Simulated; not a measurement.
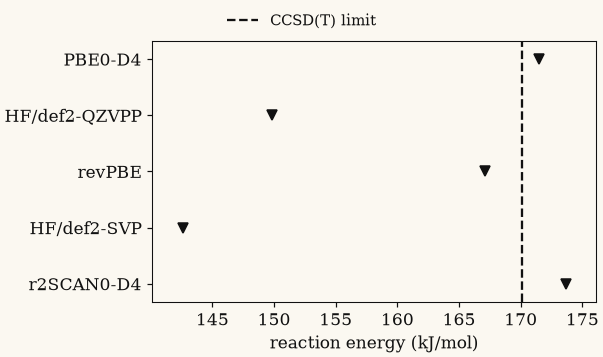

Electronic reaction energy of CH₇BSi₂ (BC1[SiH2][SiH2]1) + CH₄O (CO) → C₂H₈OSi₂ (COC1[SiH2][SiH2]1) + BH₃ (B) (SMILES in brackets) at several levels (functionals in def2-TZVPP unless a basis is named), isolated molecules at PBE0-D4 triple-zeta geometries, minima by their frequencies, no zero-point or thermal terms. The line is frozen-core CCSD(T) at the basis limit (MP2 extrapolated from triple and quadruple zeta, plus CCSD(T) less MP2 in a smaller set). No dispersion term is added to revPBE. The distance of HF/def2-SVP to the limit includes basis error.

Which level comes closest to the line (CCSD(T) limit), and which misses most?

Closest PBE0-D4 (171.5 kJ/mol), against 170.1 kJ/mol; farthest HF/def2-SVP (142.6 kJ/mol).

Give the values.

```tsv
level	kJ/mol	less CCSD(T) limit
PBE0-D4	171.5	1.3
HF/def2-QZVPP	149.8	−20.3
revPBE	167.1	−3.0
HF/def2-SVP	142.6	−27.5
r2SCAN0-D4	173.6	3.5
CCSD(T) limit	170.1	0.0
```

Note: one conformer of each flexible molecule.
